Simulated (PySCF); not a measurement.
**Run report: Os, atomic calculation**

Os, configuration 1s2 2s2 2p6 3s2 3p6 3d10 4s2 4p6 4d10 4f14 5s2 5p6 5d8, multiplicity 3. Computed at this level: unrestricted PBE0, aug-cc-pVDZ-PP with ECP60, scalar-relativistic core potential (PySCF).

### Input file
```python
from pyscf import gto, scf, dft, mp, cc
mol = gto.M(atom="Os 0 0 0", charge=0, spin=2, symmetry="D2h",
            basis="aug-cc-pVDZ-PP",
            ecp="aug-cc-pVDZ-PP")
mf = dft.UKS(mol, xc="PBE0")
mf.irrep_nelec = {'Ag': (3, 1), 'B1g': (1, 1), 'B2g': (1, 1), 'B3g': (1, 1), 'B1u': (1, 1), 'B2u': (1, 1), 'B3u': (1, 1)}
mf.kernel()
```

The script is an equivalent of what the driver set up; the driver started from orbitals of its own, so the log can be shorter than this script's would be, and it computed the properties (radii, ⟨L²⟩, response) afterwards. It held the occupations shell by shell, which the script's counts by irreducible representation don't always enforce.

Hardware: 1 CPU thread, shared host.

### The program's output (extracts)
```
damping factor = 0
level_shift factor = 0
DIIS = <class 'pyscf.scf.diis.CDIIS'>
diis_start_cycle = 1
diis_space = 10
diis_damp = 0
SCF conv_tol = 1e-09
SCF conv_tol_grad = None
number electrons alpha = 9  beta = 7
XC functionals = PBE0
    C. Adamo and V. Barone.,  J. Chem. Phys. 110, 6158 (1999)
    M. Ernzerhof and G. E. Scuseria.,  J. Chem. Phys. 110, 5029 (1999)
cycle= 1 E= -90.6643292585229  delta_E= -0.00416  |g|= 0.035  |ddm|= 0.136
cycle= 2 E= -90.6637629252686  delta_E= 0.000566  |g|= 0.0518  |ddm|= 0.082
cycle= 3 E= -90.664984416168  delta_E= -0.00122  |g|= 0.00178  |ddm|= 0.0458
cycle= 4 E= -90.6649880341328  delta_E= -3.62e-06  |g|= 0.000474  |ddm|= 0.00349
cycle= 5 E= -90.6649882962402  delta_E= -2.62e-07  |g|= 8.38e-05  |ddm|= 0.00108
cycle= 6 E= -90.664988300963  delta_E= -4.72e-09  |g|= 9.29e-07  |ddm|= 0.00012
cycle= 7 E= -90.6649883009646  delta_E= -1.62e-12  |g|= 5.65e-08  |ddm|= 3.23e-06
converged SCF energy = -90.6649883009646  <S^2> = 2.0036458  2S+1 = 3.0024296
```

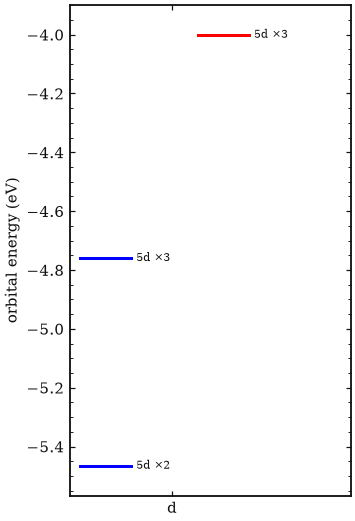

*Orbital energies of the mean field, from the top down to −5.47 eV, by angular momentum, α spin at the left of each column and β at the right; ×n counts the orbitals under one label.*

The highest filled orbital is 5d β at −4.00 eV, the lowest empty one s α at −3.83 eV.

### Summary

```tsv
quantity	value
outcome	converged
total energy (valence electrons, under a core potential)	−90.664988 hartree
⟨S²⟩	2.004
⟨L²⟩	12.03
SCF iterations	7
CPU time	2 s (integrals apart)
```

### Remarks

This is not the ground configuration of the species.
